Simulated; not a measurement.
## Geometry relaxation, with input and output: CH₄Al₂S (part 2 of 2)

Continued. System: CH₄Al₂S. Method: RKS PBE0-D4/def2-TZVP.

Geometry of the input (Å):
```
Al -1.4455  1.8793  -0.5164
Al -0.0059  -0.1014  0.1123
C  1.0489  -1.5243  0.5268
S  1.2943  -1.7380  -1.2589
H  -1.9436  2.0458  -2.0283
H  -1.8485  2.9353  0.6179
H  0.4379  -2.7740  -1.6181
H  1.5609  -2.2187  1.2083
```

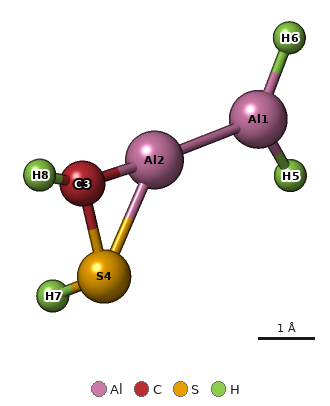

Figure 1. The geometry at step 6 of the log (ball-and-stick view, seen at a tilt; atoms are numbered from 1 in the order of the input).

Output, continued
```
relax step  11: F+E_penalty+E_count = -25118.97686756 eV  Δ(F+E_penalty+E_count) = -3.163e-6 eV  max|allowed force component| = 7.419e-3 eV/Å  Δτ_max = 0.0052 Å  (25 SCF iters, accepted)
these checks for a lower state are left out or cut short: starts, cluster_reference, orbital_swaps, neighbouring_geometries, increment
1185 factors; their error is unknown
mean field -25118.82796828 eV, -923.0999016812 hartree, gradient 1.2e-5 eV, S^2 0.000000; 0 other end points of the search recorded, 0 dependent functions left out
the calculation of the forces begins
reference -25118.82800490 eV, -923.0999030270 hartree; 26, 26 occupied and 140, 140 virtual orbitals, 1185 factors
relax step  12: F+E_penalty+E_count = -25118.97687033 eV  Δ(F+E_penalty+E_count) = -2.765e-6 eV  max|allowed force component| = 4.973e-3 eV/Å  Δτ_max = 0.0041 Å  (25 SCF iters, accepted)
1185 factors; their error is unknown
mean field evaluation 96: about -25108.3990 eV, gradient 6.3e1 eV
mean field -25118.82796828 eV, -923.0999016812 hartree, gradient 1.4e-5 eV, S^2 0.000000; 1 other end points of the search recorded, 0 dependent functions left out
the calculation of the forces begins
reference -25118.82800490 eV, -923.0999030270 hartree; 26, 26 occupied and 140, 140 virtual orbitals, 1185 factors
Total energy: -25118.97690695 eV, -923.1053750763 hartree
Atom 0 at    -1.437634     1.864752    -0.526419 Å, force    -0.000179     0.000760     0.000513 eV/Å
Atom 1 at     0.005009    -0.147759     0.051683 Å, force     0.000091     0.000476    -0.000555 eV/Å
Atom 2 at     1.044352    -1.520526     0.538650 Å, force    -0.000845     0.000037     0.004973 eV/Å
Atom 3 at     1.277097    -1.737317    -1.225073 Å, force     0.000811    -0.001844    -0.004191 eV/Å
Atom 4 at    -1.939123     2.077372    -2.014977 Å, force     0.000077    -0.000268     0.000548 eV/Å
Atom 5 at    -1.841443     2.890275     0.614057 Å, force    -0.000019    -0.000601    -0.000675 eV/Å
Atom 6 at     0.419311    -2.733830    -1.597953 Å, force     0.000378     0.001037     0.000706 eV/Å
Atom 7 at     1.570951    -2.188933     1.203495 Å, force    -0.000313     0.000403    -0.001319 eV/Å
Dipole moment:    -0.327392     0.190467    -0.056751 e Å
```

Trajectory as extended XYZ (Å, eV, eV/Å), 12 frames, from step=1 to step=12
```
8
Properties=species:S:1:pos:R:3:forces:R:3 step=1 energy=-25118.92715
Al   -1.4455    1.8793   -0.5164   -0.1318   0.2002  -0.0567
Al   -0.0059   -0.1014    0.1123    0.5415  -0.7647  -0.0074
C     1.0489   -1.5243    0.5268   -0.0375   0.0696  -0.1636
S     1.2943   -1.7380   -1.2589   -0.5266  -0.2374   0.4722
H    -1.9436    2.0458   -2.0283    0.0549  -0.0100   0.2070
H    -1.8485    2.9353    0.6179    0.0374  -0.1239  -0.1607
H     0.4379   -2.7740   -1.6181    0.3386   0.4587   0.1432
H     1.5609   -2.2187    1.2083   -0.2766   0.4076  -0.4340
8
Properties=species:S:1:pos:R:3:forces:R:3 step=2 energy=-25118.96471
Al   -1.4392    1.8753   -0.5161   -0.0280   0.0086  -0.0043
Al   -0.0072   -0.1340    0.1000    0.2593  -0.3342  -0.0506
C     1.0400   -1.5366    0.5295   -0.0111   0.1314  -0.1206
S     1.2906   -1.7402   -1.2443   -0.3077  -0.0458   0.2728
H    -1.9359    2.0522   -2.0121    0.0134  -0.0011   0.0156
H    -1.8520    2.9280    0.5985    0.0172  -0.0226  -0.0107
H     0.4251   -2.7428   -1.6147    0.1657   0.1734   0.0518
H     1.5772   -2.1978    1.2027   -0.1089   0.0903  -0.1539
8
Properties=species:S:1:pos:R:3:forces:R:3 step=3 energy=-25118.97123
Al   -1.4398    1.8601   -0.5199    0.0699  -0.0407   0.0175
Al    0.0061   -0.1445    0.0866   -0.0591   0.1022  -0.0735
C     1.0733   -1.5064    0.5281   -0.0479  -0.1421   0.0872
S     1.2770   -1.7216   -1.2367    0.0762   0.0862   0.0457
H    -1.9329    2.0426   -2.0103   -0.0312   0.0021  -0.0560
H    -1.8416    2.9076    0.5949   -0.0199   0.0333   0.0437
H     0.4156   -2.7147   -1.5902   -0.0729  -0.0708  -0.0462
H     1.5409   -2.2191    1.1909    0.0848   0.0297  -0.0183
8
Properties=species:S:1:pos:R:3:forces:R:3 step=4 energy=-25118.95395 accepted=F
Al   -1.3790    1.8996   -0.5332   -0.2417  -0.1968   0.0545
Al   -0.0515   -0.1832    0.0582    0.1840   0.0272   0.0251
C     1.0462   -1.5127    0.5433   -0.0448   0.0360  -0.0555
S     1.2917   -1.7292   -1.2154   -0.0883   0.1167  -0.1082
H    -1.9581    2.0322   -1.9986    0.0640   0.0854  -0.0822
H    -1.8429    2.8990    0.6036    0.0866   0.0805   0.0150
H     0.4201   -2.7043   -1.5993    0.0206  -0.0884  -0.0349
H     1.5720   -2.1974    1.1848    0.0195  -0.0606   0.1862
8
Properties=species:S:1:pos:R:3:forces:R:3 step=5 energy=-25118.97624
Al   -1.4344    1.8618   -0.5239    0.0032  -0.0072   0.0030
Al    0.0167   -0.1376    0.0753    0.0336  -0.0334  -0.0119
C     1.0450   -1.5276    0.5404   -0.0288   0.0397  -0.0114
S     1.2864   -1.7227   -1.2249   -0.0169   0.0337   0.0361
H    -1.9530    2.0325   -2.0119   -0.0012   0.0075   0.0013
H    -1.8299    2.9101    0.5980   -0.0028   0.0054  -0.0012
H     0.4137   -2.6987   -1.6095   -0.0039  -0.0334  -0.0246
H     1.5540   -2.2136    1.2001    0.0168  -0.0123   0.0087
8
Properties=species:S:1:pos:R:3:forces:R:3 step=6 energy=-25118.97658
Al   -1.4374    1.8683   -0.5232   -0.0032  -0.0154  -0.0129
Al    0.0013   -0.1500    0.0425    0.0063   0.0056   0.0228
C     1.0390   -1.5209    0.5386   -0.0108   0.0137  -0.0087
S     1.2884   -1.7330   -1.2241    0.0039  -0.0041   0.0163
H    -1.9599    2.0614   -2.0071   -0.0034   0.0123  -0.0003
H    -1.8227    2.9058    0.6125    0.0027   0.0001   0.0002
H     0.4368   -2.7317   -1.6018   -0.0084  -0.0092  -0.0222
H     1.5529   -2.1959    1.2061    0.0129  -0.0030   0.0048
8
Properties=species:S:1:pos:R:3:forces:R:3 step=7 energy=-25118.97682
Al   -1.4369    1.8646   -0.5263   -0.0055   0.0001  -0.0011
Al    0.0063   -0.1467    0.0536   -0.0017  -0.0014   0.0002
C     1.0385   -1.5247    0.5414   -0.0010   0.0063  -0.0114
S     1.2849   -1.7311   -1.2223    0.0117   0.0063   0.0085
H    -1.9606    2.0625   -2.0092    0.0035  -0.0013  -0.0011
H    -1.8238    2.9035    0.6076    0.0012   0.0010   0.0033
H     0.4315   -2.7259   -1.6072   -0.0109  -0.0074  -0.0028
H     1.5586   -2.1983    1.2058    0.0026  -0.0037   0.0043
8
Properties=species:S:1:pos:R:3:forces:R:3 step=8 energy=-25118.97684
Al   -1.4382    1.8642   -0.5261    0.0011   0.0009  -0.0013
Al    0.0050   -0.1475    0.0529    0.0014  -0.0017   0.0000
C     1.0396   -1.5235    0.5410   -0.0018   0.0000  -0.0057
S     1.2854   -1.7318   -1.2224    0.0002   0.0038   0.0048
H    -1.9586    2.0632   -2.0100    0.0004   0.0000   0.0005
H    -1.8237    2.9028    0.6088   -0.0012  -0.0004   0.0007
H     0.4301   -2.7259   -1.6068   -0.0017  -0.0025   0.0004
H     1.5588   -2.1973    1.2061    0.0015  -0.0001   0.0006
8
Properties=species:S:1:pos:R:3:forces:R:3 step=9 energy=-25118.97686
Al   -1.4378    1.8645   -0.5262   -0.0005   0.0001   0.0002
Al    0.0049   -0.1476    0.0529   -0.0006   0.0005   0.0001
C     1.0408   -1.5228    0.5403    0.0000  -0.0005   0.0005
S     1.2829   -1.7327   -1.2231    0.0009  -0.0023   0.0000
H    -1.9536    2.0666   -2.0113    0.0006   0.0003  -0.0001
H    -1.8284    2.8996    0.6101   -0.0004   0.0000   0.0002
H     0.4276   -2.7282   -1.6043   -0.0005   0.0008  -0.0003
H     1.5620   -2.1954    1.2052    0.0005   0.0012  -0.0006
8
Properties=species:S:1:pos:R:3:forces:R:3 step=10 energy=-25118.97686
Al   -1.4377    1.8646   -0.5260   -0.0009   0.0013   0.0001
Al    0.0047   -0.1478    0.0527   -0.0009   0.0010   0.0006
C     1.0424   -1.5219    0.5394    0.0019  -0.0011   0.0069
S     1.2797   -1.7346   -1.2241   -0.0008  -0.0061  -0.0056
H    -1.9457    2.0715   -2.0131    0.0002   0.0000   0.0000
H    -1.8353    2.8956    0.6117    0.0003  -0.0013  -0.0003
H     0.4235   -2.7311   -1.6012    0.0020   0.0039   0.0007
H     1.5670   -2.1922    1.2041   -0.0018   0.0023  -0.0024
8
Properties=species:S:1:pos:R:3:forces:R:3 step=11 energy=-25118.97687
Al   -1.4373    1.8650   -0.5264   -0.0019  -0.0007   0.0013
Al    0.0048   -0.1477    0.0522    0.0003   0.0012  -0.0005
C     1.0436   -1.5210    0.5389    0.0009  -0.0018   0.0074
S     1.2782   -1.7361   -1.2246   -0.0017  -0.0050  -0.0060
H    -1.9420    2.0745   -2.0143    0.0006   0.0008   0.0005
H    -1.8389    2.8923    0.6133    0.0006  -0.0004  -0.0015
H     0.4209   -2.7325   -1.5994    0.0028   0.0038   0.0015
H     1.5692   -2.1904    1.2038   -0.0016   0.0021  -0.0027
8
Properties=species:S:1:pos:R:3:forces:R:3 step=12 energy=-25118.97687
Al   -1.4376    1.8648   -0.5264   -0.0002   0.0008   0.0005
Al    0.0050   -0.1478    0.0517    0.0001   0.0005  -0.0006
C     1.0444   -1.5205    0.5386   -0.0008   0.0000   0.0050
S     1.2771   -1.7373   -1.2251    0.0008  -0.0018  -0.0042
H    -1.9391    2.0774   -2.0150    0.0001  -0.0003   0.0005
H    -1.8414    2.8903    0.6141    0.0000  -0.0006  -0.0007
H     0.4193   -2.7338   -1.5980    0.0004   0.0010   0.0007
H     1.5710   -2.1889    1.2035   -0.0003   0.0004  -0.0013
```

Results in brief

```json
{"quantity": "outcome", "value": "converged"}
{"quantity": "total energy", "value": "−25118.9769 eV"}
{"quantity": "mean-field energy", "value": "−25118.8280 eV"}
{"quantity": "dispersion energy", "value": "−0.1489 eV"}
{"quantity": "SCF solution under orbital rotations", "value": "stable"}
{"quantity": "largest force (length of the vector) at the end", "value": "0.005 eV/Å"}
{"quantity": "dipole moment", "value": "1.84 D"}
{"quantity": "hardware", "value": "2 threads of Arm Neoverse V1, 23 GiB of memory available, shared host"}
{"quantity": "wall time", "value": "51 s (CPU time 98 s)"}
{"quantity": "peak memory", "value": "0.38 GiB"}
```
